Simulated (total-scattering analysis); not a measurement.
# Ripples in G(r) from a short Q range: water and dimethyl sulfoxide

The sample is water and dimethyl sulfoxide at 320 K, 104 atoms in a periodic box. The method: ab initio molecular dynamics, DFT, revPBE-D3(BJ), plane waves, PAW, Langevin thermostat, no spin, fixed volume, run in the unnamed code. The density is 1.09 g/cm³, the mean pressure 0.3 GPa. All curves are averages over 0.6 ps. That is long enough for bond lengths and angles, too short for slow changes of the network. It starts from the last frame of a classical run.

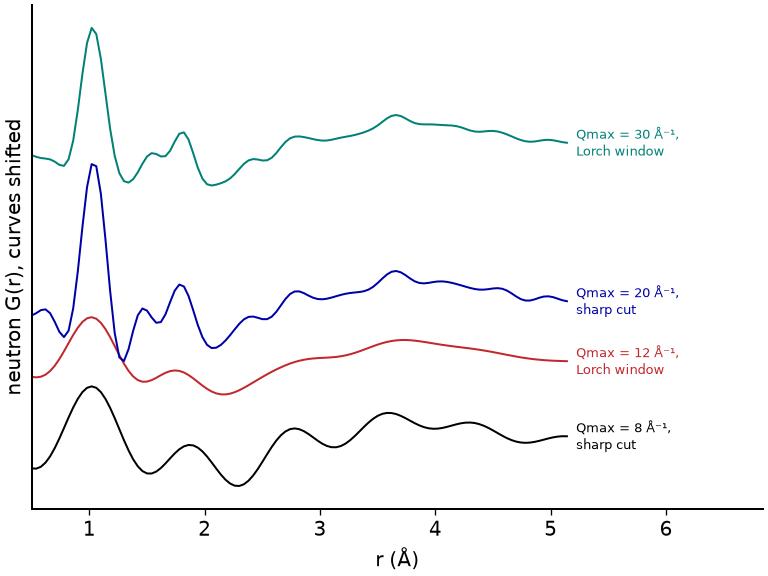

G(r) is the sine transform of Q(S(Q) − 1), and S(Q) is only known up to some Qmax. With a sharp cut and a larger Qmax narrow peaks get sharper: the one at 1.02 Å rises from 1.9 Å⁻² at 8 Å⁻¹ to 4.9 Å⁻² at 20 Å⁻¹.

Unless a measurement is named, the values are calculated.

Run time: 49 min on 4 threads of Arm Neoverse V2, shared host (unnamed code, dynamics of 838 steps, revPBE-D3(BJ), H66C10S5O23, 104 atoms, k-mesh 1×1×1, cutoff 420 eV).
